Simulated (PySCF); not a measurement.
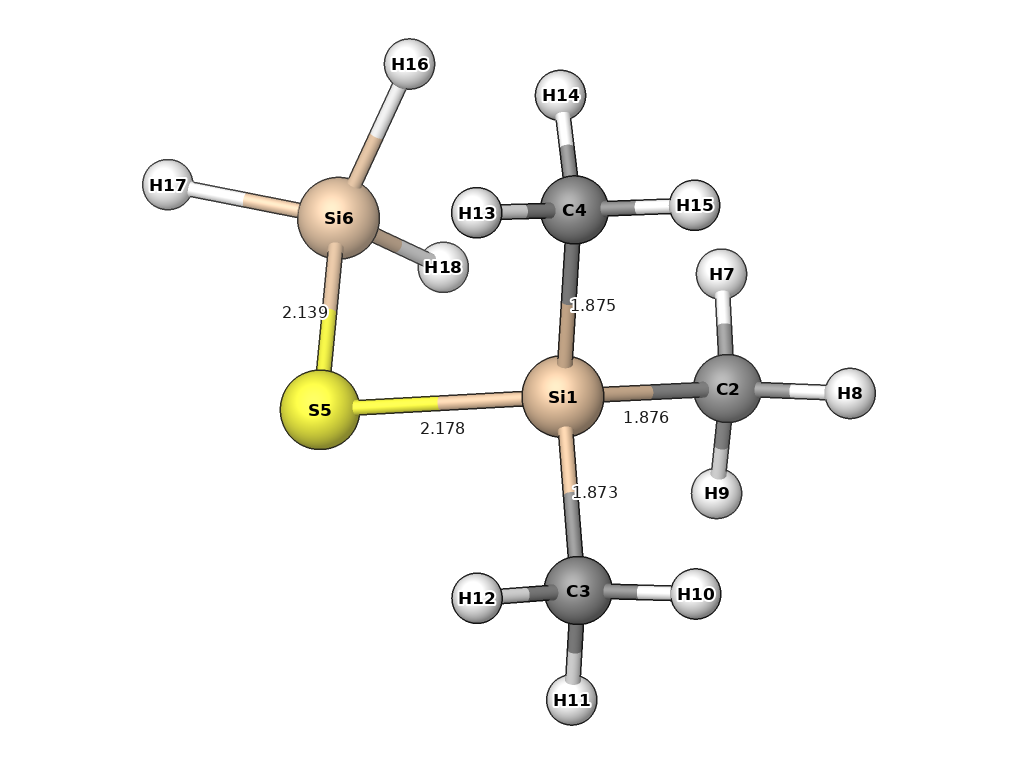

Bond lengths are marked in Å; every bond is drawn as one stick. The geometry was computed by an optimisation with PBE0-D3(BJ)/def2-SVP. No frequency run is at hand to confirm it as a minimum.

### Which of the marked bonds are single, double, triple or aromatic?

Si1–C2 single; Si1–C3 single; Si1–C4 single; Si1–S5 single; S5–Si6 single.

### Write the SMILES.

C[Si](C)(C)S[SiH3]

Time and hardware: the PBE0-D3(BJ)/def2-SVP geometry optimisation behind this (18 atoms in its input) took 80 s on one thread of Arm Neoverse V1, with a peak memory of 0.62 GiB. The host was shared, so the time is rough.
